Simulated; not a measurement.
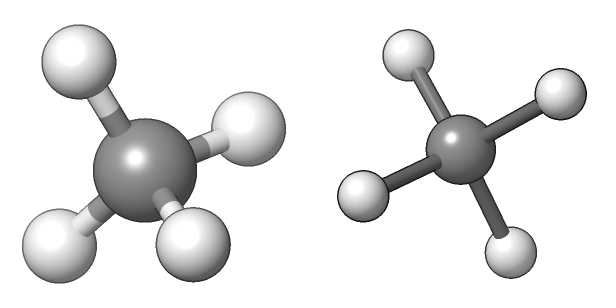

Both panels show the same species. Colours: hydrogen white, carbon grey.

The geometry was computed by an optimisation with PBE0-D4/def2-TZVP.

Which formula does it have?

Answer. CH4, 5 atoms: 1 carbon and 4 hydrogen.

How many sets of symmetry-equivalent atoms are there?

Answer. 2: 4 H, 1 C.

The parts below concern this one geometry. Atoms keep their numbers from picture to picture.

### Shape

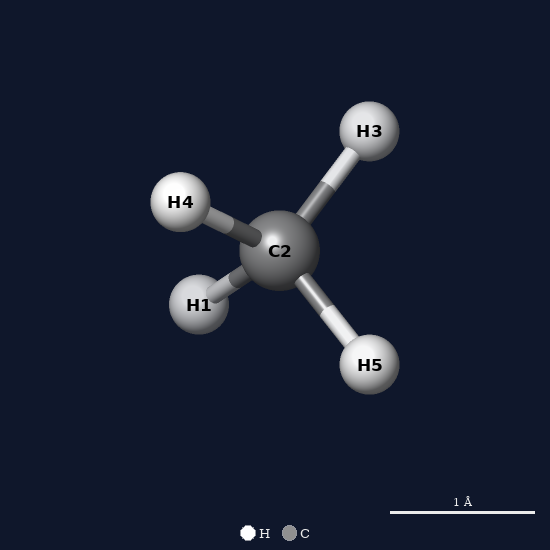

What are the angles H1–C2–H3?

| angle | degrees |
| --- | --- |
| H1–C2–H3 | 109.5 |

### Electronic properties

Properties computed with RHF-CCSD(T), frozen core/def2-TZVPP.

What is the T1 diagnostic?

Answer. 0.007.

### Vibrations

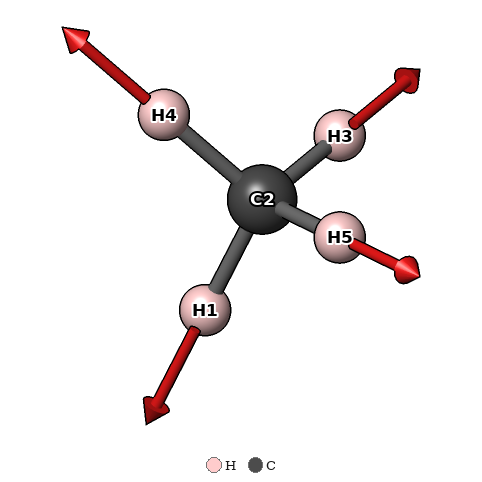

The arrows show one normal mode. Harmonic vibrations computed with RKS PBE0-D4/def2-TZVP at a stationary point of the same level.

What kind of motion is it?

Answer. Mostly in-phase stretching of 4 C–H bonds.

Estimate its harmonic wavenumber.

Answer. 3047 cm⁻¹; it is mode 6 of 9 counted from the lowest.

### Charges

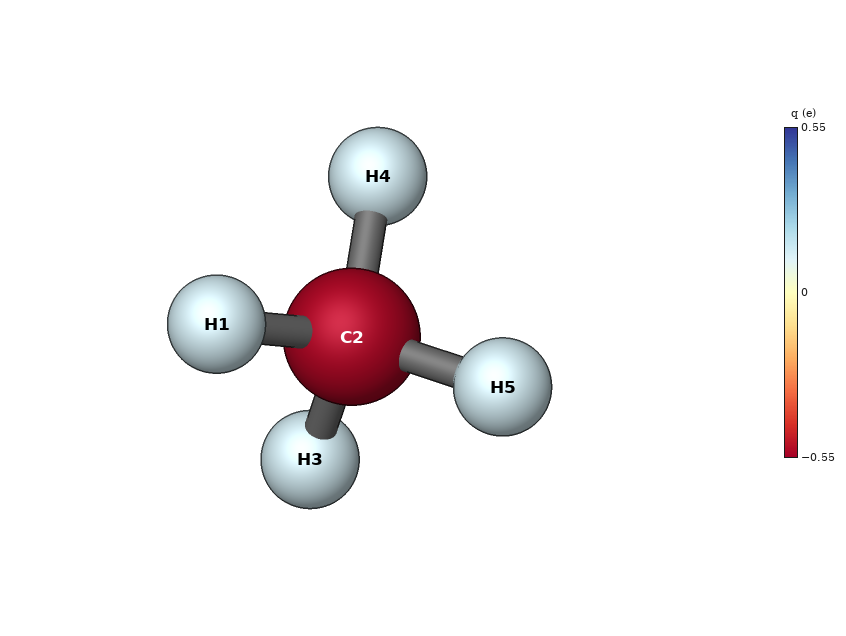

Atoms are coloured by their Mulliken charges. Method: RKS PBE0-D4/def2-TZVP.

List the Mulliken charges.

| atom | value (e) |
| --- | --- |
| H1 | 0.13 |
| C2 | −0.53 |
| H3 | 0.13 |
| H4 | 0.13 |
| H5 | 0.13 |

Mulliken values depend strongly on the basis set and can even reverse the polarity of a bond.

Wall time of the runs with 5 atoms in the input: CCSD(T)/def2-TZVPP, 1.1 s; PBE0-D4/def2-TZVP relaxation, 1.6 s; PBE0-D4/def2-TZVP vibrational analysis, 4.4 s. They ran on 8 threads of Intel Xeon at 2.5 GHz. Launch command: `dft run in.yaml --threads 8 --pin off --events-out ev --progress --plain --max-ram 19148MiB`. Each time covers all that its run computed. The hosts were shared, so the times are rough. The program was a development build.
